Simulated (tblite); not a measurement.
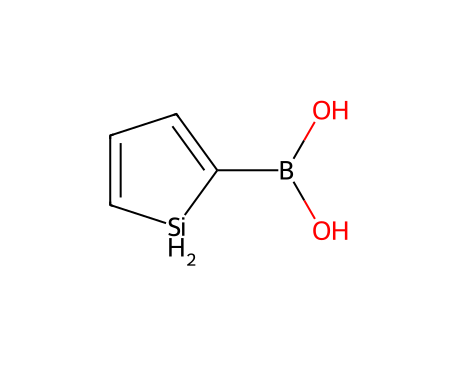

Simulated data, not a measurement (program: tblite).

Skeletal drawing of a molecule.

Give its SMILES.

OB(O)C1=CC=C[SiH2]1

Give the formula, hydrogens included.

C4H7BO2Si.

Timing: the GFN2-xTB harmonic vibrations run behind this (15 atoms in its input) took 1.6 s (wall time) on one thread of Intel Xeon at 2.5 GHz, with a peak memory of 0.18 GiB. The host was shared with other jobs, which can slow a run.
